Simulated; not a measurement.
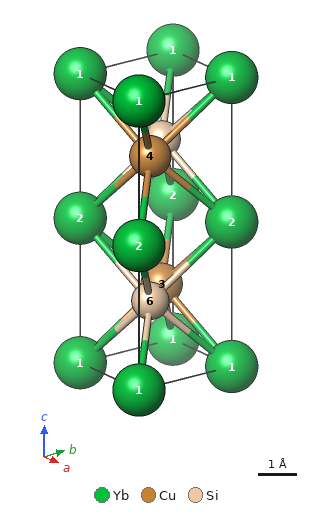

Crystalline YbCuSi (a generated structure, set up in P6_3/mmc), before the relaxation. The picture is a ball-and-stick view of the cell of the calculation, seen slightly off an axis.

Computed with an electronic-structure code, DFT r2SCAN, scalar-relativistic, plane waves, PAW.

Input
```yaml
crystal:
  lattice:
    - [4.0543912966, -3.2e-09, 0.0]
    - [-2.0271956455, 3.5112058614, 0.0]
    - [0.0, 0.0, 7.8196241951]
  atoms:
    - { symbol: Yb, position: [0.0, 0.0, 0.0] }
    - { symbol: Yb, position: [0.0, 0.0, 0.5] }
    - { symbol: Cu, position: [0.3333333333, 0.6666666667, 0.25] }
    - { symbol: Cu, position: [0.6666666667, 0.3333333333, 0.75] }
    - { symbol: Si, position: [0.3333333333, 0.6666666667, 0.75] }
    - { symbol: Si, position: [0.6666666667, 0.3333333333, 0.25] }
basis:
  ecutwfc: 500
kpoints:
  mp_grid: { grid: [9, 9, 4] }
hamiltonian:
  xc: r2scan
scf:
  occupations: { method: gaussian, width: 0.05 }
output:
  forces: true
  stress: true
  eigenvalues: true
  write_density: true
  write_potential: true
  elf: true
  volumetric_format: npy
relax:
  adjacent_minimum: "off"
  f_tol: 0.005
  max_steps: 80
  cell: { stress_tol: 0.05 }
```

Command:
```bash
dft run input.yaml --threads 8 --pin off --max-ram 14336MiB --backend cpu --events-out ev --progress --plain --runs-dir out
```

> Predict the outcome.

No atom moves by more than 0.005 Å relative to the cell. The volume changes by +0.5 %, with a = b 4.054 → 4.043 Å (−0.3 %), c 7.820 → 7.905 Å (+1.1 %). Among the contacts that change: Yb1–Si5 3.050 → 3.059 Å, Yb1–Cu3 3.050 → 3.059 Å, Cu3–Si6 2.341 → 2.334 Å. The space group stays P6_3/mmc (No. 194). The energy falls by 0.3 meV per atom in 2 accepted moves (4 points after the start). All forces vanish by symmetry, so only the cell relaxes. The pressure goes from 0.15 to 0.00 GPa. The line search rejected the trial step at point 2 of the run. The SCF was repeated once at an unchanged geometry on a basis and grid sized afresh for the cell, which shifted the energy by less than 0.05 meV per atom at most.

Final geometry:

```
CELL_PARAMETERS angstrom
4.04336 0.00000 0.00000
-2.02168 3.50165 0.00000
0.00000 0.00000 7.90451
ATOMIC_POSITIONS crystal
Yb 0.00000 0.00000 0.00000
Yb 0.00000 0.00000 0.50000
Cu 0.33333 0.66667 0.25000
Cu 0.66667 0.33333 0.75000
Si 0.33333 0.66667 0.75000
Si 0.66667 0.33333 0.25000
```

After the run, drawn alike:

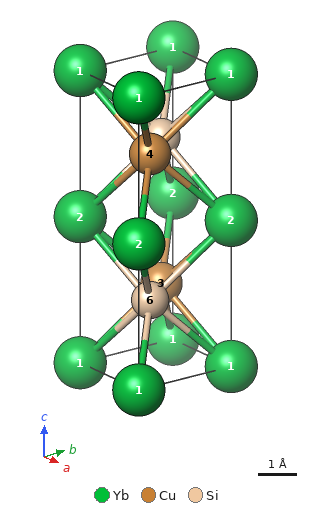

Limits of the set-up: 4f states are treated without a Hubbard U.

The r2SCAN cell relaxation behind this (6 atoms in its input) took 48 s on 8 threads of Intel Xeon Platinum 8259CL (Skylake/Cascade Lake), with a peak memory of 1.1 GiB. The host was shared with other jobs. The program was a development build.
